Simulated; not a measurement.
**Si2H6S: an energy map over angle Si1–S2–Si3 and change of the bonds S2–Si1, S2–Si3, all alike**

Aim: map the energy of H6SSi2, SMILES [SiH3]S[SiH3] over two coordinates, and find its wells, ridges and stiffness.

The runs use an electronic-structure code; RKS PBE0-D4/def2-TZVP.

## 1. The system as given

SMILES `[SiH3]S[SiH3]`, 9 atoms, charge 0, spin multiplicity 1.

Atoms are counted from 1 here; the program's logs count them from 0.

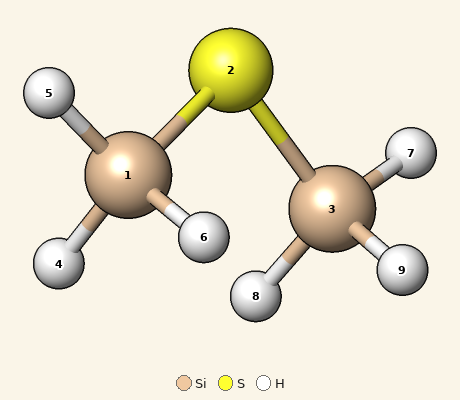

As it starts; silicon light orange, sulfur yellow, hydrogen white; atoms are numbered from 1 in the order of the file.

Coordinates:

```xyz
9
charge 0, multiplicity 1
Si   -0.73275    1.09781   -0.94323
S     1.29184    0.41042   -0.60825
Si    0.84303   -1.07856    0.89676
H    -1.61359   -0.02575   -1.42014
H    -0.64222    2.16351   -1.99535
H    -1.32755    1.66620    0.31721
H     2.15536   -1.70310    1.26917
H    -0.09384   -2.12651    0.35840
H     0.20822   -0.45033    2.10832
```

This geometry comes from a loose relaxation at PBE in a small basis, which is not shown.

## 2. Geometry optimisation

The input, input.yaml:

```yaml
crystal:
  periodic: [false, false, false]
  atoms:
    - { symbol: Si, position_ang: [-0.73275, 1.097815, -0.943232] }
    - { symbol: S, position_ang: [1.291841, 0.410421, -0.608252] }
    - { symbol: Si, position_ang: [0.843032, -1.078565, 0.896764] }
    - { symbol: H, position_ang: [-1.613592, -0.025748, -1.420136] }
    - { symbol: H, position_ang: [-0.642217, 2.16351, -1.995349] }
    - { symbol: H, position_ang: [-1.327554, 1.666202, 0.317211] }
    - { symbol: H, position_ang: [2.15536, -1.703097, 1.269169] }
    - { symbol: H, position_ang: [-0.093842, -2.126507, 0.358401] }
    - { symbol: H, position_ang: [0.208223, -0.450333, 2.108325] }
basis:
  gaussian: { orbitals: def2-TZVP }
hamiltonian:
  xc: pbe0
  dispersion: d4
output:
  forces: true
relax:
  f_tol: 0.003
  max_steps: 120
```

Command:

```bash
dft run input.yaml --threads 1 --pin off --max-ram 2560MiB --backend cpu --events-out ev --progress --plain --runs-dir out
```

Standard output:

```text
Warning: RAYON_NUM_THREADS=1 ignored (pool sized by the plan → 1); use --threads N
The last accepted step is kept in <dir> (removed where the run ends without a failure and the disk answers)
Engine: dft, aarch64-unknown-linux-gnu
Functional definition: PBE0
  parameter a = 0.25
  parameter kappa = 0.804
  parameter beta = 0.06672455060314922
  exchange = (1 - a)*pbe_x(kappa = kappa, mu = beta*pi^2/3) + a*exact_x
  correlation = pbe_c(beta = beta)
1071 factors; their error is unknown
mean field evaluation 1: about -26679.1320 eV, gradient 1.3e1 eV
mean field evaluation 2: about -26679.4735 eV, gradient 8.8e0 eV
mean field evaluation 4: about -26679.6485 eV, gradient 4.7e-1 eV
mean field evaluation 8: about -26679.7380 eV, gradient 1.3e-1 eV
mean field -26679.73803690 eV, -980.4622886800 hartree, gradient 5.3e-5 eV, S^2 0.000000; 0 other end points of the search recorded, 0 dependent functions left out
the calculation of the forces begins
reference -26679.73807110 eV, -980.4622899370 hartree; 25, 25 occupied and 122, 122 virtual orbitals, 1071 factors
relax step   1: F+E_penalty+E_count = -26679.92098963 eV  Δ(F+E_penalty+E_count) = +0.000e0 eV  max|allowed force component| = 5.035e-1 eV/Å  Δτ_max = 0.0000 Å  (23 SCF iters, accepted)
these checks for a lower state are left out or cut short: starts, cluster_reference, orbital_swaps, neighbouring_geometries, increment
1071 factors; their error is unknown
mean field evaluation 16: about -26679.6788 eV, gradient 4.9e-3 eV
mean field -26679.76758950 eV, -980.4633747182 hartree, gradient 7.1e-5 eV, S^2 0.000000; 0 other end points of the search recorded, 0 dependent functions left out
the calculation of the forces begins
reference -26679.76762347 eV, -980.4633759664 hartree; 25, 25 occupied and 122, 122 virtual orbitals, 1071 factors
relax step   2: F+E_penalty+E_count = -26679.95165926 eV  Δ(F+E_penalty+E_count) = -3.067e-2 eV  max|allowed force component| = 7.709e-2 eV/Å  Δτ_max = 0.0274 Å  (25 SCF iters, accepted)
these checks for a lower state are left out or cut short: starts, cluster_reference, orbital_swaps, neighbouring_geometries, increment
1071 factors; their error is unknown
mean field -26679.76899046 eV, -980.4634262024 hartree, gradient 7.2e-5 eV, S^2 0.000000; 0 other end points of the search recorded, 0 dependent functions left out
the calculation of the forces begins
reference -26679.76902441 eV, -980.4634274501 hartree; 25, 25 occupied and 122, 122 virtual orbitals, 1071 factors
relax step   3: F+E_penalty+E_count = -26679.95323343 eV  Δ(F+E_penalty+E_count) = -1.574e-3 eV  max|allowed force component| = 1.554e-2 eV/Å  Δτ_max = 0.0085 Å  (26 SCF iters, accepted)
these checks for a lower state are left out or cut short: starts, cluster_reference, orbital_swaps, neighbouring_geometries, increment
1071 factors; their error is unknown
mean field -26679.76920166 eV, -980.4634339640 hartree, gradient 2.6e-5 eV, S^2 0.000000; 0 other end points of the search recorded, 0 dependent functions left out
the calculation of the forces begins
reference -26679.76923561 eV, -980.4634352117 hartree; 25, 25 occupied and 122, 122 virtual orbitals, 1071 factors
relax step   4: F+E_penalty+E_count = -26679.95337373 eV  Δ(F+E_penalty+E_count) = -1.403e-4 eV  max|allowed force component| = 6.786e-3 eV/Å  Δτ_max = 0.0039 Å  (20 SCF iters, accepted)
these checks for a lower state are left out or cut short: starts, cluster_reference, orbital_swaps, neighbouring_geometries, increment
1071 factors; their error is unknown
mean field evaluation 32: about -26679.7692 eV, gradient 1.6e-1 eV
mean field -26679.76927650 eV, -980.4634367144 hartree, gradient 9.8e-6 eV, S^2 0.000000; 0 other end points of the search recorded, 0 dependent functions left out
the calculation of the forces begins
reference -26679.76931047 eV, -980.4634379625 hartree; 25, 25 occupied and 122, 122 virtual orbitals, 1071 factors
relax step   5: F+E_penalty+E_count = -26679.95338941 eV  Δ(F+E_penalty+E_count) = -1.568e-5 eV  max|allowed force component| = 1.142e-2 eV/Å  Δτ_max = 0.0054 Å  (22 SCF iters, accepted)
these checks for a lower state are left out or cut short: starts, cluster_reference, orbital_swaps, neighbouring_geometries, increment
1071 factors; their error is unknown
mean field -26679.76928800 eV, -980.4634371368 hartree, gradient 8.0e-5 eV, S^2 0.000000; 0 other end points of the search recorded, 0 dependent functions left out
the calculation of the forces begins
reference -26679.76932196 eV, -980.4634383849 hartree; 25, 25 occupied and 122, 122 virtual orbitals, 1071 factors
relax step   6: F+E_penalty+E_count = -26679.95339831 eV  Δ(F+E_penalty+E_count) = -8.898e-6 eV  max|allowed force component| = 1.478e-3 eV/Å  Δτ_max = 0.0019 Å  (19 SCF iters, accepted)
1071 factors; their error is unknown
mean field -26679.76928800 eV, -980.4634371368 hartree, gradient 8.0e-5 eV, S^2 0.000000; 1 other end points of the search recorded, 0 dependent functions left out
the calculation of the forces begins
reference -26679.76932196 eV, -980.4634383849 hartree; 25, 25 occupied and 122, 122 virtual orbitals, 1071 factors
Total energy: -26679.95343227 eV, -980.4702043140 hartree
Atom 0 at    -0.727723     1.087077    -0.934047 Å, force     0.001478    -0.000075    -0.000204 eV/Å
Atom 1 at     1.267574     0.399286    -0.600698 Å, force    -0.000841    -0.000373     0.000274 eV/Å
Atom 2 at     0.833774    -1.069503     0.889223 Å, force     0.000851     0.000791    -0.000936 eV/Å
Atom 3 at    -1.595250    -0.020880    -1.409504 Å, force    -0.000464    -0.000408    -0.000206 eV/Å
Atom 4 at    -0.634825     2.142287    -1.970968 Å, force    -0.000010     0.000093     0.000099 eV/Å
Atom 5 at    -1.308583     1.646895     0.313138 Å, force    -0.000205     0.000052     0.000616 eV/Å
Atom 6 at     2.132205    -1.682223     1.257945 Å, force    -0.000003     0.000077     0.000110 eV/Å
Atom 7 at    -0.086750    -2.106082     0.355930 Å, force    -0.000399    -0.000495    -0.000124 eV/Å
Atom 8 at     0.208080    -0.443159     2.081882 Å, force    -0.000407     0.000337     0.000372 eV/Å
Dipole moment:    -0.155902    -0.050151     0.074201 e Å
```

Run time: 38 s. Hardware: 1 thread of Arm Neoverse V2, shared host; peak memory 0.3 GiB.

Along the way:

```csv
step,energy from step 1 (eV),largest force component (eV/Å)
1,0.0000,0.5035
2,-0.0307,0.0771
3,-0.0322,0.0155
4,-0.0324,0.0068
5,-0.0324,0.0114
6,-0.0324,0.0015
```

Distances of close pairs at the start and the end, largest changes first:

```csv
bond,before (Å),after (Å),change (Å)
Si1–S2,2.164,2.137,-0.028
S2–Si3,2.164,2.137,-0.027
Si3–H8,1.505,1.485,-0.020
Si1–H4,1.505,1.485,-0.020
Si1–H6,1.505,1.485,-0.020
Si3–H9,1.505,1.485,-0.020
Si3–H7,1.500,1.482,-0.018
Si1–H5,1.500,1.482,-0.018
```

## 3. The grid

The axes are (1) angle Si1–S2–Si3: 15 values from 53.1 to 143.1 °; (2) change of the bonds S2–Si1, S2–Si3, all alike: 15 values from −0.235 to 0.363 Å.

Nothing else is relaxed (all other coordinates rigid). Energies count from the relaxed molecule at the same level. Points are written as (first, second).

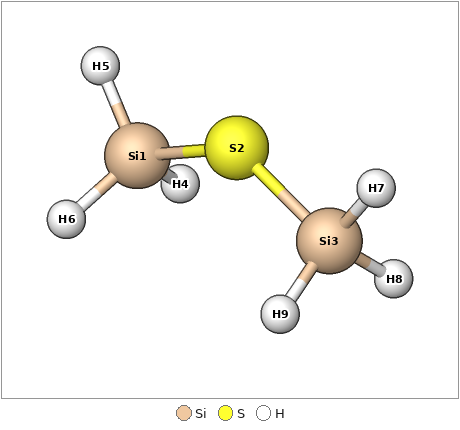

The geometry at (136.7°, 0.107 Å).

Below, 3 of the grid's runs; all are launched alike.

## 4. Grid point (98.1°, 0.021 Å)

The input, input.yaml:

```yaml
crystal:
  periodic: [false, false, false]
  atoms:
    - { symbol: Si, position_ang: [-0.747304, 1.093893, -0.937383] }
    - { symbol: S, position_ang: [1.267574, 0.399286, -0.600698] }
    - { symbol: Si, position_ang: [0.829595, -1.083959, 0.903871] }
    - { symbol: H, position_ang: [-1.61485, -0.01404, -1.412859] }
    - { symbol: H, position_ang: [-0.654347, 2.149096, -1.974306] }
    - { symbol: H, position_ang: [-1.328183, 1.653734, 0.309783] }
    - { symbol: H, position_ang: [2.128054, -1.696642, 1.272555] }
    - { symbol: H, position_ang: [-0.090913, -2.120562, 0.3706] }
    - { symbol: H, position_ang: [0.203917, -0.457638, 2.096551] }
basis:
  gaussian: { orbitals: def2-TZVP }
hamiltonian:
  xc: pbe0
  dispersion: d4
output:
  forces: true
```

Command:

```bash
dft run input.yaml --threads 1 --pin off --max-ram 2560MiB --backend cpu --events-out ev --progress --plain --runs-dir out
```

Standard output:

```text
Warning: RAYON_NUM_THREADS=1 ignored (pool sized by the plan → 1); use --threads N
Engine: dft, aarch64-unknown-linux-gnu
Functional definition: PBE0
  parameter a = 0.25
  parameter kappa = 0.804
  parameter beta = 0.06672455060314922
  exchange = (1 - a)*pbe_x(kappa = kappa, mu = beta*pi^2/3) + a*exact_x
  correlation = pbe_c(beta = beta)
1071 factors; their error is unknown
mean field evaluation 1: about -26679.1317 eV, gradient 1.4e1 eV
mean field evaluation 2: about -26679.4963 eV, gradient 8.8e0 eV
mean field evaluation 4: about -26679.6738 eV, gradient 4.2e-1 eV
mean field evaluation 8: about -26679.7633 eV, gradient 1.3e-1 eV
mean field -26679.76326003 eV, -980.4632156129 hartree, gradient 5.1e-5 eV, S^2 0.000000; 0 other end points of the search recorded, 0 dependent functions left out
the calculation of the forces begins
reference -26679.76329411 eV, -980.4632168655 hartree; 25, 25 occupied and 122, 122 virtual orbitals, 1071 factors
Total energy: -26679.94649385 eV, -980.4699493318 hartree
Atom 0 at    -0.747304     1.093893    -0.937383 Å, force     0.265710    -0.103136     0.055533 eV/Å
Atom 1 at     1.267574     0.399286    -0.600698 Å, force    -0.350406    -0.112740     0.166745 eV/Å
Atom 2 at     0.829595    -1.083959     0.903871 Å, force     0.044212     0.202766    -0.203111 eV/Å
Atom 3 at    -1.614850    -0.014040    -1.412859 Å, force     0.010813    -0.002703     0.001343 eV/Å
Atom 4 at    -0.654347     2.149096    -1.974306 Å, force     0.010934    -0.004428     0.002629 eV/Å
Atom 5 at    -1.328183     1.653734     0.309783 Å, force     0.010885    -0.003427     0.000907 eV/Å
Atom 6 at     2.128054    -1.696642     1.272555 Å, force     0.001509     0.008584    -0.008371 eV/Å
Atom 7 at    -0.090913    -2.120562     0.370600 Å, force     0.003274     0.007719    -0.007459 eV/Å
Atom 8 at     0.203917    -0.457638     2.096551 Å, force     0.003070     0.007365    -0.008215 eV/Å
Dipole moment:    -0.168097    -0.054069     0.080010 e Å
```

Wall time 5.7 s (1 thread of Arm Neoverse V2, shared host); peak memory 0.29 GiB.

On the map this point reads 0.7 kJ/mol.

## 5. Point (136.7°, 0.107 Å)

The input, input.yaml:

```yaml
crystal:
  periodic: [false, false, false]
  atoms:
    - { symbol: Si, position_ang: [-0.459887, 1.561683, -1.436639] }
    - { symbol: S, position_ang: [1.267574, 0.399286, -0.600698] }
    - { symbol: Si, position_ang: [1.557958, -1.225158, 0.919482] }
    - { symbol: H, position_ang: [-1.439862, 0.655319, -2.088085] }
    - { symbol: H, position_ang: [0.112988, 2.495123, -2.435542] }
    - { symbol: H, position_ang: [-1.152138, 2.322683, -0.365222] }
    - { symbol: H, position_ang: [3.012051, -1.511739, 0.947541] }
    - { symbol: H, position_ang: [0.804198, -2.446549, 0.536978] }
    - { symbol: H, position_ang: [1.099323, -0.78141, 2.260742] }
basis:
  gaussian: { orbitals: def2-TZVP }
hamiltonian:
  xc: pbe0
  dispersion: d4
output:
  forces: true
```

Command:

```bash
dft run input.yaml --threads 1 --pin off --max-ram 2560MiB --backend cpu --events-out ev --progress --plain --runs-dir out
```

Standard output:

```text
Warning: RAYON_NUM_THREADS=1 ignored (pool sized by the plan → 1); use --threads N
Engine: dft, aarch64-unknown-linux-gnu
Functional definition: PBE0
  parameter a = 0.25
  parameter kappa = 0.804
  parameter beta = 0.06672455060314922
  exchange = (1 - a)*pbe_x(kappa = kappa, mu = beta*pi^2/3) + a*exact_x
  correlation = pbe_c(beta = beta)
1071 factors; their error is unknown
mean field evaluation 1: about -26678.3915 eV, gradient 1.5e1 eV
mean field evaluation 2: about -26678.6410 eV, gradient 1.2e1 eV
mean field evaluation 4: about -26678.9836 eV, gradient 4.2e-1 eV
mean field evaluation 8: about -26679.0738 eV, gradient 8.6e-3 eV
mean field -26679.07376949 eV, -980.4378773030 hartree, gradient 2.8e-5 eV, S^2 0.000000; 0 other end points of the search recorded, 0 dependent functions left out
the calculation of the forces begins
reference -26679.07380643 eV, -980.4378786607 hartree; 25, 25 occupied and 122, 122 virtual orbitals, 1071 factors
Total energy: -26679.23424549 eV, -980.4437746871 hartree
Atom 0 at    -0.459887     1.561683    -1.436639 Å, force     0.387887    -1.095710     0.993919 eV/Å
Atom 1 at     1.267574     0.399286    -0.600698 Å, force     0.235283     0.075640    -0.112026 eV/Å
Atom 2 at     1.557958    -1.225158     0.919482 Å, force    -1.045955     0.884194    -0.680534 eV/Å
Atom 3 at    -1.439862     0.655319    -2.088085 Å, force     0.059410     0.020917    -0.015889 eV/Å
Atom 4 at     0.112988     2.495123    -2.435542 Å, force     0.220906    -0.134170     0.092857 eV/Å
Atom 5 at    -1.152138     2.322683    -0.365222 Å, force     0.057530     0.006403    -0.030084 eV/Å
Atom 6 at     3.012051    -1.511739     0.947541 Å, force    -0.020074     0.198752    -0.188460 eV/Å
Atom 7 at     0.804198    -2.446549     0.536978 Å, force     0.054016     0.028479    -0.022147 eV/Å
Atom 8 at     1.099323    -0.781410     2.260742 Å, force     0.050997     0.015496    -0.037638 eV/Å
Dipole moment:    -0.168427    -0.054146     0.080202 e Å
```

Wall time 5.7 s (1 thread of Arm Neoverse V2, shared host); peak memory 0.28 GiB.

That is 69 kJ/mol from the zero.

## 6. The run at (59.5°, 0.021 Å)

The input, input.yaml:

```yaml
crystal:
  periodic: [false, false, false]
  atoms:
    - { symbol: Si, position_ang: [-0.874817, 0.59257, -0.432254] }
    - { symbol: S, position_ang: [1.267574, 0.399286, -0.600698] }
    - { symbol: Si, position_ang: [0.161356, -0.838485, 0.777625] }
    - { symbol: H, position_ang: [-1.548544, -0.686016, -0.775095] }
    - { symbol: H, position_ang: [-1.272359, 1.650946, -1.390953] }
    - { symbol: H, position_ang: [-1.263022, 0.981906, 0.947594] }
    - { symbol: H, position_ang: [1.158293, -1.708989, 1.445189] }
    - { symbol: H, position_ang: [-0.838614, -1.667167, 0.056787] }
    - { symbol: H, position_ang: [-0.545083, -0.006179, 1.784822] }
basis:
  gaussian: { orbitals: def2-TZVP }
hamiltonian:
  xc: pbe0
  dispersion: d4
output:
  forces: true
```

Command:

```bash
dft run input.yaml --threads 1 --pin off --max-ram 2560MiB --backend cpu --events-out ev --progress --plain --runs-dir out
```

Standard output:

```text
Warning: RAYON_NUM_THREADS=1 ignored (pool sized by the plan → 1); use --threads N
Engine: dft, aarch64-unknown-linux-gnu
Functional definition: PBE0
  parameter a = 0.25
  parameter kappa = 0.804
  parameter beta = 0.06672455060314922
  exchange = (1 - a)*pbe_x(kappa = kappa, mu = beta*pi^2/3) + a*exact_x
  correlation = pbe_c(beta = beta)
1071 factors; their error is unknown
mean field evaluation 1: about -26674.8473 eV, gradient 1.8e1 eV
mean field evaluation 2: about -26674.6135 eV, gradient 2.1e1 eV
mean field evaluation 4: about -26675.9112 eV, gradient 1.2e0 eV
mean field evaluation 8: about -26676.0077 eV, gradient 1.3e-1 eV
mean field -26676.00770343 eV, -980.3252014534 hartree, gradient 6.9e-5 eV, S^2 0.000000; 0 other end points of the search recorded, 0 dependent functions left out
the calculation of the forces begins
reference -26676.00773499 eV, -980.3252026132 hartree; 25, 25 occupied and 122, 122 virtual orbitals, 1071 factors
Total energy: -26676.20881449 eV, -980.3325921486 hartree
Atom 0 at    -0.874817     0.592570    -0.432254 Å, force    -3.051863     5.316695    -4.642551 eV/Å
Atom 1 at     1.267574     0.399286    -0.600698 Å, force    -1.813350    -0.584986     0.861062 eV/Å
Atom 2 at     0.161356    -0.838485     0.777625 Å, force     4.356742    -4.899314     4.018837 eV/Å
Atom 3 at    -1.548544    -0.686016    -0.775095 Å, force    -0.759209     1.449539    -0.881314 eV/Å
Atom 4 at    -1.272359     1.650946    -1.390953 Å, force    -0.039353     0.174143    -0.152865 eV/Å
Atom 5 at    -1.263022     0.981906     0.947594 Å, force    -0.804503     1.021960    -1.255388 eV/Å
Atom 6 at     1.158293    -1.708989     1.445189 Å, force     0.174873    -0.124718     0.095263 eV/Å
Atom 7 at    -0.838614    -1.667167     0.056787 Å, force     1.011030    -0.995209     1.193494 eV/Å
Atom 8 at    -0.545083    -0.006179     1.784822 Å, force     0.925633    -1.358110     0.763462 eV/Å
Dipole moment:    -0.169577    -0.054273     0.081039 e Å
```

Wall time 5.9 s (1 thread of Arm Neoverse V2, shared host); peak memory 0.3 GiB.

On the map this point reads 361 kJ/mol.

(Continued in part 2 of 2.)
